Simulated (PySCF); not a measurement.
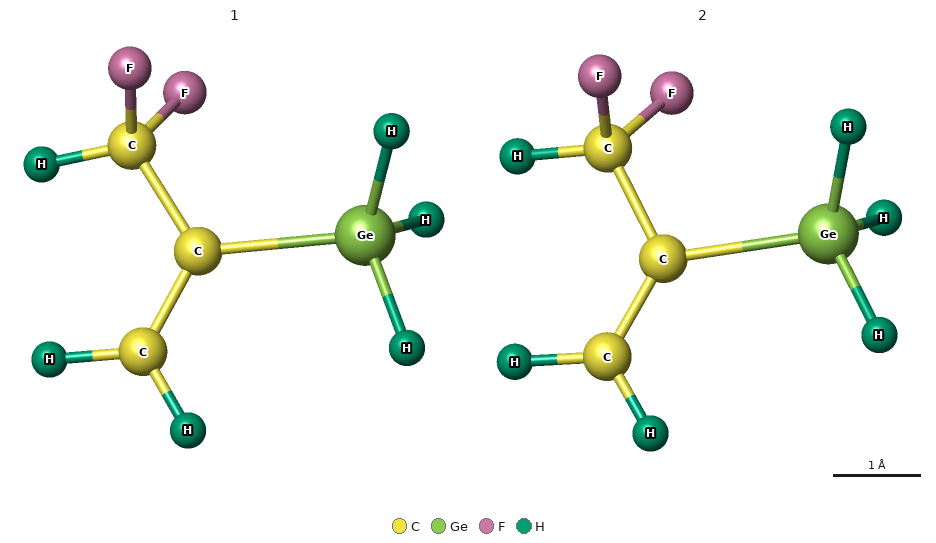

Two geometries of C$_{3}$H$_{6}$F$_{2}$Ge, drawn at one scale. One is the start of a relaxation, the other its converged end. Style: ball-and-stick. Shown at a tilt.

Theory: PBE0-D3(BJ)/def2-SVP geometry optimisation, gas phase (PySCF 2.14.0, density-fitted response routines). 

### Which one is relaxed?

Structure 1 is the relaxed one. The start comes from GFN2-xTB. Its atoms were then displaced at random by about 0.01 Å. Over 7 geometry steps the energy falls by 19.1 kJ/mol. The atom that moves furthest after the best rigid fit is an F atom (0.26 Å). Largest moves by element: F 0.26 Å, H 0.18 Å, C 0.10 Å, Ge 0.08 Å. Some distances before and after: Ge–H 1.484 → 1.539 Å, C–H 1.059 → 1.094 Å, Ge–H 1.511 → 1.536 Å, C–H 1.125 → 1.105 Å. Bond angles that change, for instance: Ge–C–C 109.1° → 117.7°, C–C–C 124.5° → 120.0°, C–C–Ge 126.4° → 122.4°.

Timing: the PBE0-D3(BJ)/def2-SVP geometry optimisation behind this (12 atoms in its input) took 67 s of wall time on one thread of Arm Neoverse V1, with a peak memory of 0.52 GiB. The host was shared, so the time is rough.
